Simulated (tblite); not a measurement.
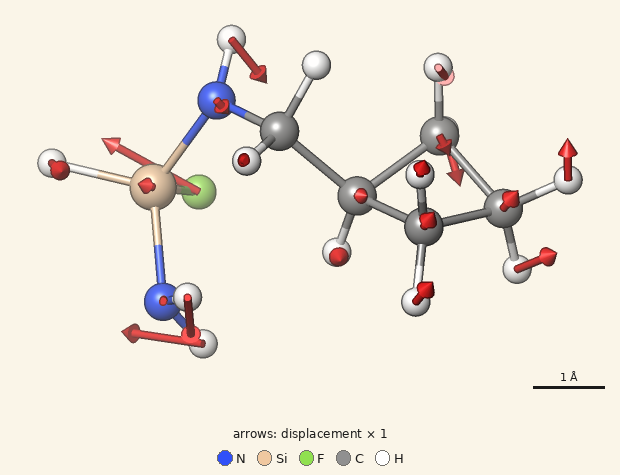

This is a relaxation of C5H13FN2Si. The starting structure is drawn; red arrows show the displacements, at their true length. The two geometries are superimposed by the best rigid fit.

The picture is a ball-and-stick view, seen at a tilt.

These are results of tblite 0.8.0, GFN2-xTB geometry optimisation, gas phase, not measurements. 

Question: What happened in the run?

Answer: The atom that moves furthest after the best rigid fit is the F atom (1.63 Å). By element the largest moves are F 1.63 Å, H 1.51 Å, N 0.96 Å, C 0.48 Å, Si 0.30 Å. Some distances before and after: F–Si 1.686 → 1.610 Å, N–Si 1.777 → 1.723 Å, N–Si 1.756 → 1.709 Å, C–H 1.133 → 1.097 Å. Bond angles that change, for instance: Si–N–H 109.4° → 120.1°, Si–N–H 109.7° → 118.4°, N–C–H 116.3° → 108.0°. Among other motions, torsion angles change about N–Si by about 75°, C–N by about 35°. Over 235 geometry steps the energy falls by 1.104 eV.

Run time: the GFN2-xTB geometry optimisation behind this (22 atoms in its input) took 3.5 s on one thread of Arm Neoverse N1, with a peak memory of 0.18 GiB. The host was shared with other jobs, which can slow a run.
